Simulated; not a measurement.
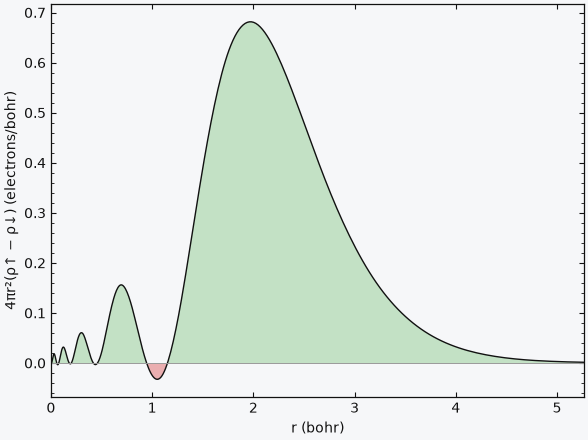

The At⁴⁺ ion in the configuration [Xe] 4f14 5d10 6s2 6p1 (high spin). Level of theory: scalar-relativistic Kohn-Sham, PBE, spin-polarised, spherical densities, finite nucleus. Computed with the in-house radial solver.

The plot shows the radial spin density.

**What does the plot show?**

The curve integrates to 1 unpaired electron, held by 6p (+1). Its largest value, 0.681 electrons/bohr, lies near r = 2.0 bohr. Regions of the opposite sign hold 0.0046 electrons in all, from the polarisation of filled shells.

Run time: the run behind this took 0.43 s of wall time on one thread of Arm Neoverse N1. The host was shared, so the time is rough.
